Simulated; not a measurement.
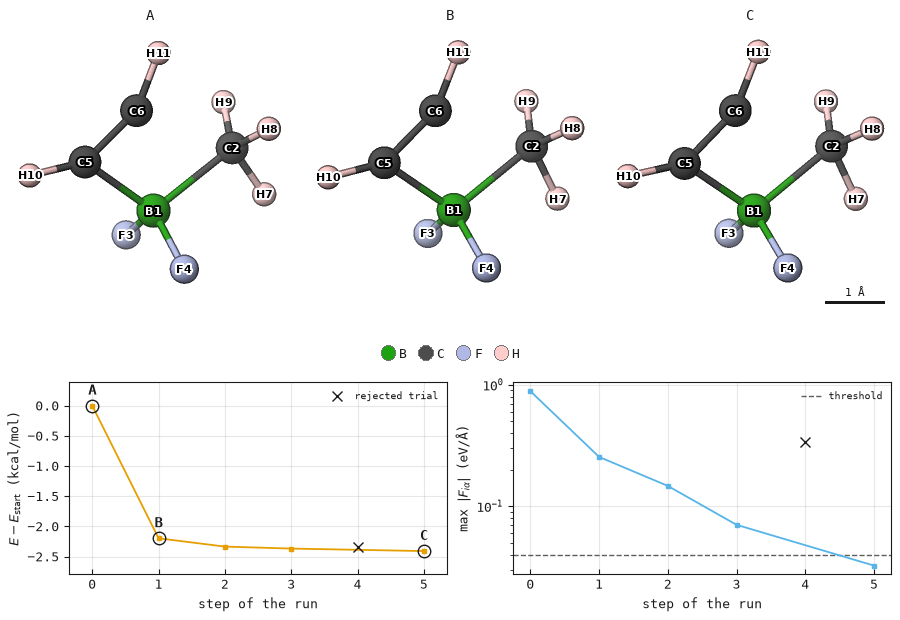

Frames of a constrained relaxation of C₃H₅BF₂, marked on the history of the run. The picture is a ball-and-stick view, seen from a free direction.

The reaction that was planned forms B1–C5, C2–C6 and breaks B1–C2 (atoms numbered from 1 in input order).

These are results of RKS PBE0-D4/def2-SVP, not measurements.

The input:
```yaml
crystal:
  periodic: [false, false, false]
  atoms:
    - {symbol: B, position_ang: [-0.464500, -0.612900, -0.415600]}
    - {symbol: C, position_ang: [0.912100, 0.469400, -0.627600]}
    - {symbol: F, position_ang: [-1.360700, -0.256700, -1.386700]}
    - {symbol: F, position_ang: [0.040000, -1.876400, -0.564100]}
    - {symbol: C, position_ang: [-1.116000, -0.403400, 1.106300]}
    - {symbol: C, position_ang: [-0.159300, 0.422000, 1.098800]}
    - {symbol: H, position_ang: [1.092400, 0.106600, -1.644100]}
    - {symbol: H, position_ang: [1.818200, 0.268100, -0.066700]}
    - {symbol: H, position_ang: [0.723200, 1.533800, -0.712700]}
    - {symbol: H, position_ang: [-1.920900, -0.822800, 1.653400]}
    - {symbol: H, position_ang: [0.435500, 1.172400, 1.559000]}
basis:
  gaussian: {orbitals: def2-SVP}
hamiltonian: {xc: pbe0, dispersion: d4}
relax: {f_tol: 0.04, max_steps: 150, escape_saddle: false, constraints: [{distance: [0, 4]}, {distance: [1, 5]}, {distance: [0, 1]}]}
```

Launched with:
```bash
dft run in.yaml --threads 8 --pin off --events-out ev --progress --plain --max-ram 19148MiB
```

### Describe the path.

The atom that moves furthest after the best rigid fit is H7 (0.17 Å). Largest moves by element: H 0.17 Å, F 0.06 Å, C 0.03 Å, B 0.01 Å. Among the contacts that change: C6–H11 1.062 → 1.087 Å, C5–H10 1.060 → 1.084 Å, C2–H8 1.085 → 1.096 Å, C2–H7 1.094 → 1.104 Å. Among the angles between lasting bonds that change: B1–C2–H7 92.1° → 81.7°, C6–C5–H10 146.8° → 144.3°, B1–C2–H8 118.4° → 120.7°. After 4 accepted moves (5 points after the start) the energy has fallen by 2.41 kcal/mol. Largest force component left free by the constraints: 0.89 eV/Å at the start, 0.033 eV/Å at the end. The line search rejected the trial step at point 4 of the run, counted from 0. From step 0 to 1: H7 moves most (0.14 Å), energy −2.20 kcal/mol. From step 1 to 5: H7 moves most (0.03 Å), energy −0.21 kcal/mol.

```
step  E − E(0), kcal/mol  largest force component, eV/Å      note
   0                0.00                         0.8856          
   1               -2.20                         0.2547          
   2               -2.33                         0.1470          
   3               -2.37                         0.0704          
   4               -2.33                         0.3401  rejected
   5               -2.41                         0.0325
```

Cost: the PBE0-D4/def2-SVP run behind this (11 atoms in its input) needed 13 s of wall time on 8 threads of Intel Xeon Platinum 8259CL. The host was shared with other jobs. The program was a development build.
